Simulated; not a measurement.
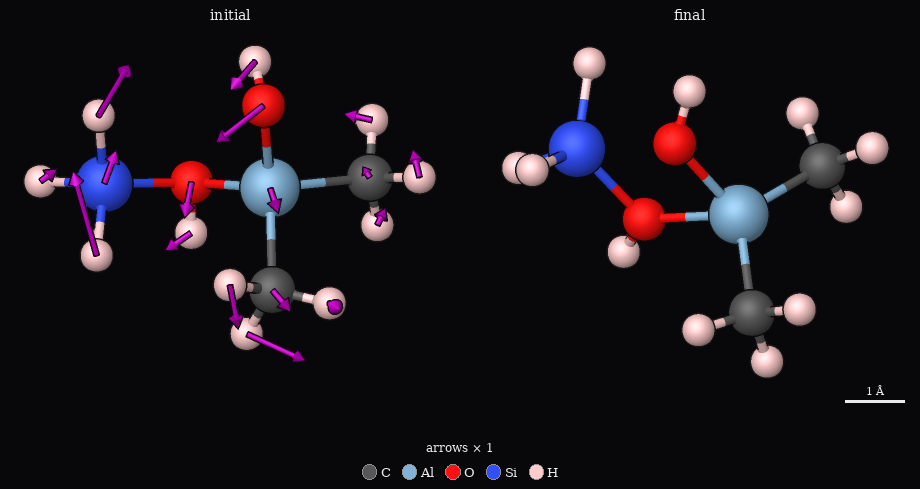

The structure of C₂H₁₁AlO₂Si (coarse preliminary run) before (left) and after (right) a relaxation, at one scale. The purple arrows give the displacements, at their true length.

A ball-and-stick model, seen at a tilt.

The start comes from a force field.

These are results of RKS PBE-D4/def2-SVP, not measurements. (force threshold 0.03 eV/Å; at most 200 steps)

Describe what moved and what it gained.

Answer. Over 20 accepted moves (23 points after the start) the energy falls by 40.8 kcal/mol. The largest force component goes from 3.8 to 0.029 eV/Å. The line search rejected the trial steps at points 5, 15, 18 of the run, counted from 0. The atom that moves furthest after the best rigid fit is an H atom (1.62 Å). Largest moves by element: H 1.62 Å, O 1.12 Å, Si 0.65 Å, C 0.52 Å, Al 0.48 Å. Some distances before and after: O–Si 3.451 → 2.063 Å, Al–O 1.847 → 1.929 Å, H–Si 1.450 → 1.532 Å, O–Si 1.744 → 1.809 Å. Among the angles between lasting bonds that change: O–Al–O 111.3° → 76.5°, Al–O–H 105.6° → 136.1°, Al–O–H 101.9° → 125.0°.

The run behind this (17 atoms in its input) took 64 s on 4 threads of Arm Neoverse V1. Launch command: `dft run in.yaml --threads 4 --pin off --events-out ev --progress --plain --max-ram 11315MiB`. The host was shared, so the time is rough. The program was a development build.
